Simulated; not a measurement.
# B$_{2}$NH$_{6}$ (charge +1): nudged elastic band

- system: B$_{2}$NH$_{6}$, charge +1, SMILES BB[NH3+]
- method: RKS B3LYP-D4/STO-3G

It belongs to a series of runs on one base structure; here: band between the two ends. Figures and captions count atoms from 1; the log counts them from 0 in places.

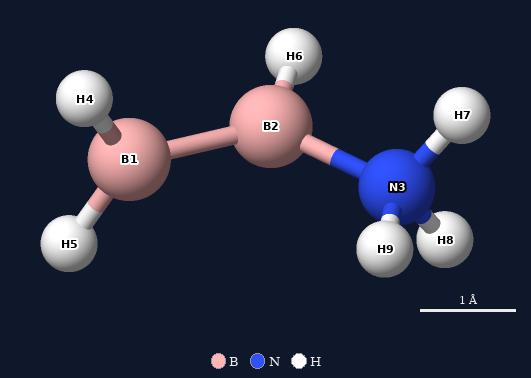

*The starting structure (ball-and-stick view, seen at a tilt; atoms are numbered from 1 in the order of the input).*

**Summary**

```json
{"quantity": "outcome", "value": "converged"}
{"quantity": "highest image above the start", "value": "0.017 eV"}
{"quantity": "highest image above the end", "value": "0.017 eV"}
{"quantity": "hardware", "value": "1 thread of Arm Neoverse V1, 24 GiB of memory available, shared host"}
{"quantity": "wall time", "value": "23 s"}
{"quantity": "peak memory", "value": "0.17 GiB"}
```

**Notes**

Whether the highest image is a saddle point, and of what order, was not checked.

**Input file**
```yaml
crystal:
  periodic: [false, false, false]
  atoms:
    - { symbol: B, position_ang: [-1.240978, 0.791176, -0.658967] }
    - { symbol: B, position_ang: [0.272858, 0.182281, -0.504161] }
    - { symbol: "N", position_ang: [0.742542, -0.662182, 0.746593] }
    - { symbol: H, position_ang: [-1.502042, 1.870224, -0.260463] }
    - { symbol: H, position_ang: [-2.090921, 0.166717, -1.187194] }
    - { symbol: H, position_ang: [1.147922, 0.300373, -1.286364] }
    - { symbol: H, position_ang: [1.604109, -0.227731, 1.192645] }
    - { symbol: H, position_ang: [1.044447, -1.636067, 0.444435] }
    - { symbol: H, position_ang: [0.022063, -0.7848, 1.513474] }
total_charge: 1
basis:
  gaussian: { orbitals: STO-3G }
hamiltonian:
  xc: b3lyp
  dispersion: d4
neb:
  order_check: false
  images: 5
  f_tol: 0.05
  max_iterations: 60
  initial_path: idpp
  final_atoms:
    - { symbol: B, position_ang: [-1.26084293, 0.66799695, -0.75124462] }
    - { symbol: B, position_ang: [0.30345791, 0.37017434, -0.36387007] }
    - { symbol: "N", position_ang: [0.7395766, -0.67853601, 0.73619293] }
    - { symbol: H, position_ang: [-1.87096313, 1.510341, -0.19446008] }
    - { symbol: H, position_ang: [-1.79880762, 0.05779974, -1.60552046] }
    - { symbol: H, position_ang: [1.24447346, 0.88954251, -0.85025444] }
    - { symbol: H, position_ang: [1.37008428, -1.4229101, 0.31317465] }
    - { symbol: H, position_ang: [-0.05219237, -1.18392263, 1.22607542] }
    - { symbol: H, position_ang: [1.3252138, -0.2104948, 1.48990465] }
```

Launch command:
```bash
dft run input.yaml --threads 1 --pin off --max-ram 2048MiB --backend cpu --events-out ev --progress --plain --runs-dir out
```

**Output**
```
Engine: dft, aarch64-unknown-linux-gnu
Functional definition: B3LYP
  parameter a0 = 0.2
  parameter ax = 0.72
  parameter ac = 0.81
  exchange = (1 - a0 - ax)*slater_x + ax*b88_x + a0*exact_x
  correlation = (1 - ac)*vwn_rpa_c + ac*lyp_c
307 factors; integrals over basis functions are off by at most 3.3e-5 eV
mean field evaluation 1: about -2896.9484 eV, gradient 1.5e1 eV
mean field evaluation 2: about -2897.0535 eV, gradient 1.5e1 eV
mean field evaluation 4: about -2897.6096 eV, gradient 1.1e-1 eV
mean field evaluation 8: about -2897.5400 eV, gradient 4.3e-4 eV
mean field -2897.53998979 eV, -106.4826306016 hartree, gradient 6.8e-5 eV, S^2 0.000000; 0 other end points of the search recorded, 0 dependent functions left out
the calculation of the forces begins
reference -2897.54017345 eV, -106.4826373511 hartree; 11, 11 occupied and 10, 10 virtual orbitals, 307 factors
309 factors; integrals over basis functions are off by at most 4.3e-5 eV
mean field evaluation 16: about -2897.5399 eV, gradient 1.9e-1 eV
mean field -2897.54009507 eV, -106.4826344707 hartree, gradient 6.8e-5 eV, S^2 0.000000; 0 other end points of the search recorded, 0 dependent functions left out
[... from here on the field's lines of each further geometry are left out, up to the last ...]
NEB iter   1: max|band force component| = 1.232e0 eV/Å  barrier→ = 0.0586 eV  barrier← = 0.0586 eV  Δτ_max = 0.0620 Å  (131 SCF iters)
NEB iter   2: max|band force component| = 1.879e-1 eV/Å  barrier→ = 0.0208 eV  barrier← = 0.0209 eV  CI = image 3  Δτ_max = 0.0410 Å  (112 SCF iters)
NEB iter   3: max|band force component| = 2.362e-1 eV/Å  barrier→ = 0.0218 eV  barrier← = 0.0219 eV  CI = image 3  Δτ_max = 0.0186 Å  (118 SCF iters)
the calculation of the forces begins
reference -2897.53642001 eV, -106.4824994145 hartree; 11, 11 occupied and 10, 10 virtual orbitals, 308 factors
307 factors; integrals over basis functions are off by at most 3.3e-5 eV
mean field -2897.52251504 eV, -106.4819884164 hartree, gradient 1.6e-5 eV, S^2 0.000000; 1 other end points of the search recorded, 0 dependent functions left out
the calculation of the forces begins
reference -2897.52269741 eV, -106.4819951182 hartree; 11, 11 occupied and 10, 10 virtual orbitals, 307 factors
NEB iter   4: max|band force component| = 3.271e-2 eV/Å  barrier→ = 0.0172 eV  barrier← = 0.0172 eV  CI = image 3  Δτ_max = 0.0000 Å  (208 SCF iters)
```

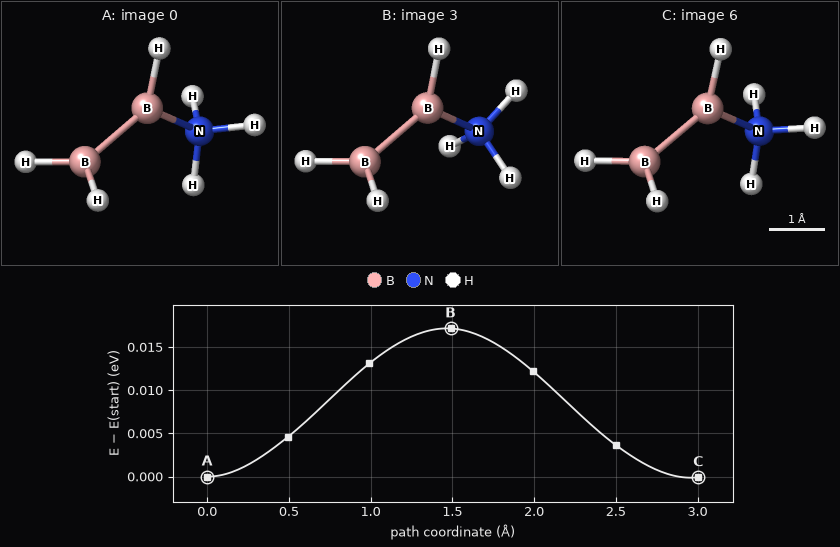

*Images of the last band (counted from 0; ball-and-stick, seen at a tilt) above the energy along the path; the line is a cubic interpolation that uses the forces.*

The highest image is number 3, 0.017 eV above the start and 0.017 eV above the end (the climbing image); start and end have the same energy. The path is 3.00 Å long. The band converged in 4 iterations.

```
Total energy: -2897.65811245 eV, -106.4869715295 hartree
Atom 0 at    -1.254940     0.530617    -0.828176 Å, force    -0.014380    -0.003763     0.002485 eV/Å
Atom 1 at     0.316361     0.360868    -0.392402 Å, force     0.011511     0.019713    -0.026012 eV/Å
Atom 2 at     0.770117    -0.570595     0.804115 Å, force    -0.032704    -0.003393     0.001839 eV/Å
Atom 3 at    -1.923615     1.381876    -0.359661 Å, force     0.000110    -0.003878     0.001163 eV/Å
Atom 4 at    -1.736227    -0.175189    -1.641514 Å, force     0.000388     0.000646     0.003442 eV/Å
Atom 5 at     1.222220     0.903906    -0.917660 Å, force     0.006126    -0.007392     0.011364 eV/Å
Atom 6 at     1.818425    -0.589804     0.956341 Å, force     0.008179    -0.005542     0.006604 eV/Å
Atom 7 at     0.458548    -1.575573     0.657370 Å, force     0.010315     0.001466    -0.000482 eV/Å
Atom 8 at     0.329111    -0.266116     1.721584 Å, force     0.010455     0.002144    -0.000402 eV/Å
Dipole moment:     0.495945    -0.464679     0.638252 e Å
this run last wrote the band of iteration 4 to [file]
```

**The last band as extended XYZ (Å, eV, eV/Å)**
```
9
Properties=species:S:1:pos:R:3:forces:R:3 image=0 energy=-2897.67509
B    -1.2410    0.7912   -0.6590    0.0105  -0.0037   0.0009
B     0.2729    0.1823   -0.5042   -0.0020   0.0035  -0.0041
N     0.7425   -0.6622    0.7466    0.0131  -0.0142   0.0082
H    -1.5020    1.8702   -0.2605   -0.0029   0.0026  -0.0018
H    -2.0909    0.1667   -1.1872   -0.0051   0.0012   0.0000
H     1.1479    0.3004   -1.2864   -0.0026   0.0038  -0.0050
H     1.6041   -0.2277    1.1926   -0.0107  -0.0043  -0.0012
H     1.0444   -1.6361    0.4444   -0.0042   0.0116   0.0062
H     0.0221   -0.7848    1.5135    0.0038  -0.0005  -0.0033
9
Properties=species:S:1:pos:R:3:forces:R:3 image=1 energy=-2897.67045
B    -1.2559    0.7055   -0.7110   -0.0049  -0.0020  -0.0024
B     0.2991    0.2493   -0.4660   -0.0005   0.0144  -0.0083
N     0.7554   -0.6190    0.7740   -0.0108  -0.0110  -0.0136
H    -1.6641    1.7274   -0.2867    0.0036   0.0051  -0.0041
H    -1.9893    0.0258   -1.3373   -0.0041  -0.0006   0.0089
H     1.2037    0.4903   -1.1838    0.0030  -0.0072   0.0043
H     1.7171   -0.3424    1.1270    0.0023   0.0057   0.0115
H     0.8397   -1.6388    0.4819    0.0103   0.0008   0.0012
H     0.0944   -0.5981    1.6019    0.0010  -0.0051   0.0025
9
Properties=species:S:1:pos:R:3:forces:R:3 image=2 energy=-2897.66197
B    -1.2602    0.6158   -0.7654   -0.0126  -0.0034   0.0023
B     0.3148    0.3095   -0.4300    0.0076   0.0217  -0.0198
N     0.7670   -0.5881    0.7919   -0.0273  -0.0087  -0.0107
H    -1.8045    1.5604   -0.3154    0.0030   0.0033  -0.0039
H    -1.8695   -0.0907   -1.4873   -0.0038  -0.0011   0.0090
H     1.2291    0.6980   -1.0662    0.0065  -0.0117   0.0085
H     1.7879   -0.4658    1.0490    0.0057   0.0029   0.0135
H     0.6397   -1.6169    0.5532    0.0151   0.0002  -0.0028
H     0.1958   -0.4222    1.6703    0.0057  -0.0032   0.0039
9
Properties=species:S:1:pos:R:3:forces:R:3 image=3 energy=-2897.65793
B    -1.2549    0.5306   -0.8282   -0.0144  -0.0038   0.0025
B     0.3164    0.3609   -0.3924    0.0115   0.0197  -0.0260
N     0.7701   -0.5706    0.8041   -0.0327  -0.0034   0.0018
H    -1.9236    1.3819   -0.3597    0.0001  -0.0039   0.0012
H    -1.7362   -0.1752   -1.6415    0.0004   0.0006   0.0034
H     1.2222    0.9039   -0.9177    0.0061  -0.0074   0.0114
H     1.8184   -0.5898    0.9563    0.0082  -0.0055   0.0066
H     0.4585   -1.5756    0.6574    0.0103   0.0015  -0.0005
H     0.3291   -0.2661    1.7216    0.0105   0.0021  -0.0004
9
Properties=species:S:1:pos:R:3:forces:R:3 image=4 energy=-2897.66289
B    -1.2399    0.4541   -0.9015   -0.0124  -0.0027   0.0016
B     0.3026    0.4062   -0.3490    0.0083   0.0141  -0.0232
N     0.7608   -0.5567    0.8196   -0.0257   0.0182   0.0072
H    -2.0247    1.1980   -0.4298   -0.0025  -0.0105   0.0031
H    -1.5862   -0.2318   -1.7962    0.0026   0.0038  -0.0051
H     1.1831    1.0861   -0.7413    0.0052  -0.0050   0.0126
H     1.8092   -0.7105    0.8492    0.0069  -0.0159  -0.0012
H     0.2995   -1.5112    0.7899    0.0038  -0.0045   0.0036
H     0.4957   -0.1342    1.7593    0.0138   0.0026   0.0014
9
Properties=species:S:1:pos:R:3:forces:R:3 image=5 energy=-2897.67142
B    -1.2155    0.3861   -0.9787   -0.0053   0.0027   0.0010
B     0.2736    0.4513   -0.2974    0.0005   0.0045  -0.0150
N     0.7413   -0.5340    0.8471   -0.0106   0.0166   0.0069
H    -2.1085    1.0142   -0.5317   -0.0029  -0.0093   0.0021
H    -1.4171   -0.2704   -1.9376    0.0035   0.0035  -0.0057
H     1.1149    1.2342   -0.5640    0.0023  -0.0025   0.0069
H     1.7566   -0.8221    0.7354    0.0035  -0.0125  -0.0029
H     0.1678   -1.4201    0.9395    0.0002  -0.0021   0.0054
H     0.6870   -0.0391    1.7874    0.0088  -0.0010   0.0012
9
Properties=species:S:1:pos:R:3:forces:R:3 image=6 energy=-2897.67517
B    -1.2409    0.4620   -0.9204   -0.0016   0.0010   0.0044
B     0.2754    0.4432   -0.2987    0.0054  -0.0012   0.0023
N     0.7402   -0.5705    0.8222    0.0052  -0.0060  -0.0033
H    -2.0818    1.1363   -0.4408    0.0011  -0.0016  -0.0022
H    -1.5135   -0.1845   -1.8687   -0.0002   0.0003  -0.0005
H     1.1573    1.1615   -0.6120   -0.0014  -0.0010   0.0009
H     1.5615   -1.1533    0.4811   -0.0098   0.0071   0.0050
H    -0.0004   -1.2469    1.1632    0.0050   0.0043  -0.0005
H     1.1022   -0.0479    1.6743   -0.0036  -0.0029  -0.0061
```
